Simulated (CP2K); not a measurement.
**NEXAFS of methyl vinyl ketone from linear-response TDDFT**

Where do the core excitations of methyl vinyl ketone lie (C K edge), and which settings decide that?

Main program and level: CP2K 2026.2; linear-response TDDFT with core-valence separation, all-electron GAPW.

## (1) Starting point

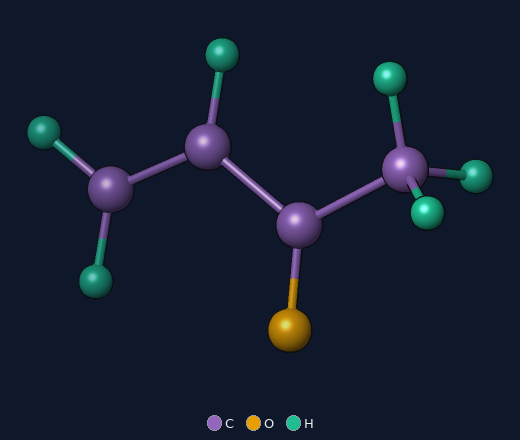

Start, viewed tilted; carbon purple, oxygen orange, hydrogen teal.

Bond lengths: C1–C2 1.338 Å, C2–C3 1.491 Å, C3–C4 1.506 Å, C3–O5 1.229 Å, C1–H6 1.087 Å, C1–H7 1.085 Å, C2–H8 1.083 Å, C4–H9 1.093 Å, C4–H10 1.094 Å, C4–H11 1.093 Å. Angles: C1–C2–C3 120.8°, C1–C2–H8 121.3°, C3–C2–H8 117.9°, C2–C1–H6 121.5°, C2–C1–H7 121.0°, H6–C1–H7 117.5°, C2–C3–C4 117.0°, C2–C3–O5 121.6°, C4–C3–O5 121.4°, C3–C4–H9 109.3°, C3–C4–H10 109.1°, C3–C4–H11 111.3°, H9–C4–H10 110.0°, H9–C4–H11 109.2°.

## (2) Geometry

The start structure is a rough guess, built from the bonding pattern.

Input file run.inp:

```
&GLOBAL
  PROJECT mol
  RUN_TYPE GEO_OPT
  PRINT_LEVEL LOW
  PREFERRED_DIAG_LIBRARY SCALAPACK
&END GLOBAL
&MOTION
  &GEO_OPT
    OPTIMIZER BFGS
    MAX_ITER 60
    MAX_FORCE 6.0E-4
    MAX_DR 6.0E-3
    RMS_DR 3.0E-3
  &END GEO_OPT
&END MOTION
&FORCE_EVAL
  &DFT
    BASIS_SET_FILE_NAME BASIS_MOLOPT_UZH
    POTENTIAL_FILE_NAME POTENTIAL_UZH
    CHARGE 0
    &MGRID
      CUTOFF 320
      REL_CUTOFF 40
    &END MGRID
    &SCF
      EPS_SCF 1.0E-6
      MAX_SCF 60
    &END SCF
    &XC
      &XC_FUNCTIONAL PBE
      &END XC_FUNCTIONAL
    &END XC
  &END DFT
  &SUBSYS
    &CELL
      ABC 13 13 13
      PERIODIC XYZ
    &END CELL
    &TOPOLOGY
      &CENTER_COORDINATES
      &END CENTER_COORDINATES
    &END TOPOLOGY
    &COORD
      C    -2.028000    0.012600    0.284800
      C    -0.832600   -0.173900   -0.287500
      C     0.422200    0.206400    0.422200
      C     1.719100   -0.033900   -0.303900
      O     0.402100    0.676100    1.557600
      H    -2.121500    0.444500    1.278200
      H    -2.942300   -0.263800   -0.229100
      H    -0.744500   -0.605300   -1.276900
      H     2.211300   -0.913600    0.118200
      H     2.361100    0.844200   -0.190700
      H     1.552900   -0.193400   -1.372700
    &END COORD
    &KIND C
      BASIS_SET TZV2P-MOLOPT-PBE-GTH-q4
      POTENTIAL GTH-PBE-q4
    &END KIND
    &KIND O
      BASIS_SET TZV2P-MOLOPT-PBE-GTH-q6
      POTENTIAL GTH-PBE-q6
    &END KIND
    &KIND H
      BASIS_SET TZV2P-MOLOPT-PBE-GTH-q1
      POTENTIAL GTH-PBE-q1
    &END KIND
  &END SUBSYS
&END FORCE_EVAL
```

Launch:

```bash
> OMP_NUM_THREADS=2 cp2k.psmp -i run.inp -o run.out
```

Numbers of over 12 decimals in the logs are rounded to 6 here.

Output:

```text
 [... set-up and first SCF ...]
    17 DIIS/Diag.  0.47E-06    1.7     0.00000059       -42.3152879440 -1.65E-12
  *** SCF run converged in    17 steps ***
  Electronic density on regular grids:        -28.0000000024       -0.0000000024
  Core density on regular grids:               27.9999999981       -0.0000000019
  Total charge density on r-space grids:       -0.0000000042
  Total charge density g-space grids:          -0.0000000042
  Overlap energy of the core charge distribution:               3.11129e-06
[...]
Total charge density on r-space grids:        0.0000000548
  Total charge density g-space grids:           0.0000000548
  Overlap energy of the core charge distribution:               2.78402e-06
  Self energy of the core charge distribution:               -103.306353
  Core Hamiltonian energy:                                     31.402002
  Hartree energy:                                              42.133835
  Exchange-correlation energy:                                -12.546858
  Total energy:                                               -42.317371
 ENERGY| Total FORCE_EVAL ( QS ) energy [hartree]            -42.317371
```

The job ended after 17 min (2 threads of Arm Neoverse V1, shared host; peak memory 1.2 GiB; 30 min of CPU time).

The optimisation converged. Bond lengths (Å): C1–C2 1.340, C2–C3 1.496, C3–C4 1.513, C3–O5 1.231, C–H 1.089 to 1.101.

## (3) C K edge, PBEh(45%), aug-cc-pVDZ

One atom of each bonding pattern is excited: C1 (bonded to C and 2 H), C2 (bonded to 2 C and H), C3 (bonded to 2 C and O) and C4 (bonded to C and 3 H).

Input file run.inp:

```
&GLOBAL
  PROJECT mol
  RUN_TYPE ENERGY
  PRINT_LEVEL LOW
  PREFERRED_DIAG_LIBRARY SCALAPACK
&END GLOBAL
&FORCE_EVAL
  &DFT
    BASIS_SET_FILE_NAME EMSL_BASIS_SETS
    POTENTIAL_FILE_NAME POTENTIAL
    AUTO_BASIS RI_XAS MEDIUM
    CHARGE 0
    &MGRID
      CUTOFF 300
      REL_CUTOFF 50
      NGRIDS 5
    &END MGRID
    &QS
      METHOD GAPW
    &END QS
    &POISSON
      PERIODIC NONE
      PSOLVER WAVELET
    &END POISSON
    &SCF
      SCF_GUESS ATOMIC
      EPS_SCF 1.0E-07
      MAX_SCF 60
    &END SCF
    &XC
      &XC_FUNCTIONAL
        &HYB_GGA_XC_PBEH
          _BETA 0.45
        &END HYB_GGA_XC_PBEH
      &END XC_FUNCTIONAL
      &HF
        FRACTION 0.45
        &MEMORY
          MAX_MEMORY 3600
        &END MEMORY
      &END HF
    &END XC
    &XAS_TDP
      &DONOR_STATES
        DEFINE_EXCITED BY_INDEX
        ATOM_LIST 1 2 3 4
        STATE_TYPES 1s 1s 1s 1s
        N_SEARCH 5
        LOCALIZE
      &END DONOR_STATES
      TAMM_DANCOFF T
      N_EXCITED 30
      GRID C 150 200
      &KERNEL
        RI_REGION 3
        &XC_FUNCTIONAL
          &HYB_GGA_XC_PBEH
            _BETA 0.45
          &END HYB_GGA_XC_PBEH
        &END XC_FUNCTIONAL
        &EXACT_EXCHANGE
          FRACTION 0.45
        &END EXACT_EXCHANGE
      &END KERNEL
    &END XAS_TDP
    &LOCALIZE
    &END LOCALIZE
  &END DFT
  &SUBSYS
    &CELL
      ABC 14 14 14
      PERIODIC NONE
    &END CELL
    &TOPOLOGY
      &CENTER_COORDINATES
      &END CENTER_COORDINATES
    &END TOPOLOGY
    &COORD
      C    -2.022864   -0.076042    0.358002
      C    -0.835237   -0.178824   -0.252942
      C     0.430857    0.248108    0.419198
      C     1.710401    0.024208   -0.357168
      O     0.432767    0.750480    1.542965
      H    -2.077602    0.330871    1.369132
      H    -2.947353   -0.389775   -0.125515
      H    -0.757783   -0.587440   -1.263113
      H     1.833841   -1.047351   -0.578767
      H     2.569842    0.384785    0.216232
      H     1.663131    0.540981   -1.328026
    &END COORD
    &KIND C
      BASIS_SET aug-cc-pVDZ
      POTENTIAL ALL
    &END KIND
    &KIND O
      BASIS_SET aug-cc-pVDZ
      POTENTIAL ALL
    &END KIND
    &KIND H
      BASIS_SET aug-cc-pVDZ
      POTENTIAL ALL
    &END KIND
  &END SUBSYS
&END FORCE_EVAL
```

Output:

```text
[banner, memory and clock lines left out]
 [... set-up lines ...]
 [... banner ...]
 TOTAL NUMBERS AND MAXIMUM NUMBERS
  Total number of            - Atomic kinds:                                   3
                             - Atoms:                                         11
                             - Shell sets:                                    70
                             - Shells:                                        75
                             - Primitive Cartesian functions:                127
                             - Cartesian basis functions:                    179
                             - Spherical basis functions:                    169
  Maximum angular momentum of the orbital basis functions:                     2
 SCF PARAMETERS         Density guess:                                    ATOMIC
                        max_scf:                                              60
                        max_scf_history:                                       0
                        max_diis:                                              4
                        eps_scf:                                        1.00E-07
                        eps_scf_history:                                0.00E+00
                        eps_diis:                                       1.00E-01
                        eps_eigval:                                     1.00E-05
                        level_shift [a.u.]:                             0.000000
                        Mixing method:                           DIRECT_P_MIXING
                        No outer SCF
 Extrapolation method: initial_guess
 Number of electrons:                                                         38
 Number of occupied orbitals:                                                 19
 Number of molecular orbitals:                                                19
 Number of orbital functions:                                                169
 Number of independent orbital functions:                                    169
 SCF WAVEFUNCTION OPTIMIZATION
  Step     Update method      Time    Convergence         Total energy    Change
     1 P_Mix/Diag. 0.40E+00   12.6     0.80986799      -232.1023813322 -2.32E+02
     2 P_Mix/Diag. 0.40E+00    3.5     0.39446808      -231.4860891678  6.16E-01
     3 P_Mix/Diag. 0.40E+00    3.5     0.24691562      -231.2266869005  2.59E-01
     4 P_Mix/Diag. 0.40E+00    3.5     0.15201562      -231.1137640100  1.13E-01
     5 P_Mix/Diag. 0.40E+00    3.5     0.09372384      -231.0619507128  5.18E-02
     6 DIIS/Diag.  0.43E-02    3.5     0.08826886      -231.0367863248  2.52E-02
     7 DIIS/Diag.  0.15E-02    3.5     0.00115987      -231.0079055411  2.89E-02
     8 DIIS/Diag.  0.10E-02    3.5     0.00342430      -231.0079089369 -3.40E-06
     9 DIIS/Diag.  0.10E-02    3.4     0.00176484      -231.0079096810 -7.44E-07
    10 DIIS/Diag.  0.27E-03    3.5     0.00032301      -231.0079103497 -6.69E-07
    11 DIIS/Diag.  0.33E-04    3.6     0.00002968      -231.0079103922 -4.25E-08
    12 DIIS/Diag.  0.14E-04    3.6     0.00001075      -231.0079103938 -1.54E-09
    13 DIIS/Diag.  0.77E-05    3.6     0.00000645      -231.0079103939 -7.66E-11
    14 DIIS/Diag.  0.22E-05    3.6     0.00000348      -231.0079103939 -4.52E-11
    15 DIIS/Diag.  0.26E-05    3.6     0.00000141      -231.0079103939 -5.97E-13
    16 DIIS/Diag.  0.12E-05    3.5     0.00000038      -231.0079103939 -2.84E-12
    17 DIIS/Diag.  0.24E-06    3.6     0.00000049      -231.0079103939 -1.17E-12
    18 DIIS/Diag.  0.30E-06    3.7     0.00000024      -231.0079103939  8.53E-14
    19 DIIS/Diag.  0.68E-07    3.7     0.00000005      -231.0079103939 -8.53E-14
  *** SCF run converged in    19 steps ***
  Electronic density on regular grids:        -28.6778107061        9.3221892939
  Core density on regular grids:               38.0000000000       -0.0000000000
  Hard and soft densities (Lebedev):         -196.8493598919     -187.5271701895
  Total Rho_soft + Rho1_hard - Rho1_soft      -38.0000004084
  Total charge density (r-space):              -0.0000004084
  Total Rho_soft + Rho0_soft (g-space):        -0.0000004732
  Overlap energy of the core charge distribution:               1.00903e-05
  Self energy of the core charge distribution:               -197.823950
  Core Hamiltonian energy:                                    -33.054376
  Hartree energy:                                              72.182452
  Exchange-correlation energy:                                 -7.658025
  Hartree-Fock Exchange energy:                               -13.955873
  GAPW| Exc from hard and soft atomic rho1:                   -10.585374
  GAPW| local Eh = 1 center integrals:                        -40.112774
  Total energy:                                              -231.007910
  !===========================================================================!
  !                              XAS TDP                                      !
  !    Starting TDDFPT driven X-rays absorption spectroscopy calculations     !
  !===========================================================================!
  # Create and initialize the XAS_TDP environment
 LOCALIZE| The spread relative to a set of orbitals is computed
 LOCALIZE| Orbitals to be localized: Those with index between          1 and        5
 LOCALIZE| Spread defined by the Berry phase operator
 LOCALIZE| Optimal unitary transformation generated by Jacobi algorithm
  XAS_TDP| Reference calculation: Restricted Closed-Shell Kohn-Sham
  XAS_TDP| Tamm-Dancoff Approximation (TDA): On
  XAS_TDP| Transition Dipole Representation: VELOCITY
  XAS_TDP| EPS_PGF_XAS: 1.0E-05 (= EPS_PGF_ORB)
  XAS_TDP| EPS_FILTER: 1.0E-10
  XAS_TDP| Radial Grid(s) Info: Kind,  na,  nr
                                   C, 150, 200
  XAS_TDP| RI Region's Radius:  3.00 Ang
  XAS_TDP| XC Kernel Functional(s) used for the kernel:
 [... set-up lines ...]
  XAS_TDP| Exact Exchange Kernel: Yes
  EXACT_EXCHANGE| Scale: 0.450
  EXACT_EXCHANGE| Potential : Coulomb
  EXACT_EXCHANGE| EPS_SCREENING: 1.0E-08
  XAS_TDP| Overlap matrix occupation:  1.00
  # Localizing core orbitals for better identification
    Spread Functional     sum_in -w_i ln(|z_in|^2)    sum_in w_i(1-|z_in|^2)
                          sum_in w_i(1-|z_in|^2)/n
    Initial Spread (Berry) :                 0.5370663117        0.5364346347
                                             0.1072869269
    Localization by iterative Jacobi rotation
    Localization  for spin   1 converged in      2 iterations
    Spread Functional     sum_in -w_i ln(|z_in|^2)    sum_in w_i(1-|z_in|^2)
                          sum_in w_i(1-|z_in|^2)/n
    Total Spread (Berry) :                   0.4472120474        0.4468210676
                                             0.0893642135
  # Diagonalize localized MOs wrt the KS matrix in the subspace of each excited
    atom for better donor state identification.
  # Assign the relevant subset of the    5  lowest energy MOs to excited atoms
                    Associated    Associated        Distance to   MO spread (Ang^2)
  Spin  MO index    atom index     atom kind    MO center (Ang)   -w_i ln(|z_ij|^2)
     1         2             3             C          8.342E-05           2.755E-02
     1         3             1             C          6.965E-06           2.757E-02
     1         4             2             C          3.125E-06           2.757E-02
     1         5             4             C          2.054E-05           2.757E-02
  # Integrating the xc kernel on the atomic grids ...
      Excited atom, natoms in RI_REGION:
                 1                    7
                 2                   10
                 3                   10
                 4                    8
  # Computing the RI 3-center Coulomb integrals ...
  # Computing the RI 3-center Exchange integrals for batch    1(/   2) of 2 atoms of kind: C
  # Start of calculations for donor state of type 1s for atom   2 of kind C
    The following localized MO(s) have been associated with the donor state(s)
    based on the overlap with the components of a minimal STO basis:
                                             Spin   MO index     overlap(sum)
                                                1          4          0.98598
    The next best overlap for spin 1 is 0.00000 for MO with index    1
    Mulliken population analysis retricted to the associated MO(s) yields:
                                                  Spin  MO index     charge
                                                     1         4      0.985
    Calculations done:
    First singlet XAS excitation energy (eV):                280.602997
  # Start of calculations for donor state of type 1s for atom   3 of kind C
    The following localized MO(s) have been associated with the donor state(s)
    based on the overlap with the components of a minimal STO basis:
                                             Spin   MO index     overlap(sum)
                                                1          2          0.99061
    The next best overlap for spin 1 is 0.00000 for MO with index    1
    Mulliken population analysis retricted to the associated MO(s) yields:
                                                  Spin  MO index     charge
                                                     1         2      0.990
    Calculations done:
    First singlet XAS excitation energy (eV):                281.719158
  # Computing the RI 3-center Exchange integrals for batch    2(/   2) of 2 atoms of kind: C
  # Start of calculations for donor state of type 1s for atom   1 of kind C
    The following localized MO(s) have been associated with the donor state(s)
    based on the overlap with the components of a minimal STO basis:
                                             Spin   MO index     overlap(sum)
                                                1          3          0.98702
    The next best overlap for spin 1 is 0.00000 for MO with index    1
    Mulliken population analysis retricted to the associated MO(s) yields:
                                                  Spin  MO index     charge
                                                     1         3      0.986
    Calculations done:
    First singlet XAS excitation energy (eV):                280.120502
  # Start of calculations for donor state of type 1s for atom   4 of kind C
    The following localized MO(s) have been associated with the donor state(s)
    based on the overlap with the components of a minimal STO basis:
                                             Spin   MO index     overlap(sum)
                                                1          5          0.98983
    The next best overlap for spin 1 is 0.00000 for MO with index    1
    Mulliken population analysis retricted to the associated MO(s) yields:
                                                  Spin  MO index     charge
                                                     1         5      0.989
    Calculations done:
    First singlet XAS excitation energy (eV):                282.225884
  !===========================================================================!
  !     End of TDDFPT driven X-rays absorption spectroscopy calculations      !
  !===========================================================================!
 ENERGY| Total FORCE_EVAL ( QS ) energy [hartree]           -231.007910
```

The job ended after 95 s (2 threads; peak memory 1.9 GiB).

169 basis functions. The leading line of an atom is its first one with 35 % of the strongest within 2.5 eV of its lowest line over the strength cut. The first lines with a strength over 0.0015, states within 0.01 eV together:

| atom | energy (eV) | states | strength, one atom |
| --- | --- | --- | --- |
| C1 (bonded to C and 2 H) | 280.12 | 1 | 0.0531 |
|  | 284.57 | 1 | 0.0083 |
|  | 285.32 | 1 | 0.0104 |
|  | 285.58 | 1 | 0.0055 |
|  | 285.68 | 1 | 0.0040 |
|  | 286.14 | 1 | 0.0018 |
|  | 286.43 | 1 | 0.0028 |
| C2 (bonded to 2 C and H) | 280.60 | 1 | 0.0338 |
|  | 284.21 | 1 | 0.0209 |
|  | 284.31 | 1 | 0.0124 |
|  | 285.42 | 1 | 0.0045 |
|  | 285.44 | 1 | 0.0017 |
|  | 285.72 | 1 | 0.0033 |
|  | 286.60 | 1 | 0.0029 |
| C3 (bonded to 2 C and O) | 281.72 | 1 | 0.0624 |
|  | 286.60 | 1 | 0.0119 |
|  | 288.37 | 1 | 0.0045 |
|  | 288.48 | 1 | 0.0029 |
|  | 289.30 | 1 | 0.0036 |
|  | 289.34 | 1 | 0.0040 |
|  | 289.96 | 1 | 0.0019 |
| C4 (bonded to C and 3 H) | 283.88 | 1 | 0.0072 |
|  | 284.39 | 1 | 0.0219 |
|  | 284.86 | 1 | 0.0175 |
|  | 285.35 | 1 | 0.0053 |
|  | 285.62 | 1 | 0.0026 |
|  | 285.74 | 1 | 0.0026 |
|  | 286.45 | 1 | 0.0038 |

On this uncorrected scale the thresholds (GW2X ionisation energy less its shift, from the run below) lie at C1 286.6, C2 286.4, C3 288.6 and C4 286.1 eV; lines above them are discretised continuum.

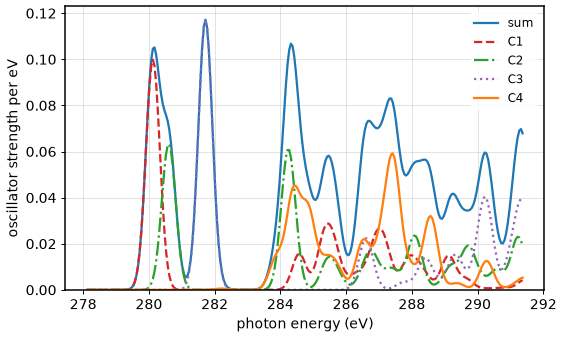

The C K spectrum of all atoms, Gaussian full width 0.5 eV.

(Part 1 of 2 ends here.)

[Banner, clock and machine lines of the logs are left out without a mark of their own.]

[Logs are printed without paths, hosts, clocks, repeated set-up lines and the standing remarks that a program may print on its own settings, such as how far it seeks lower states.]

[Hosts, paths, dates, database ids (printed as entryN), source tags and the programs' standing remarks are cut or masked in the printed files.]
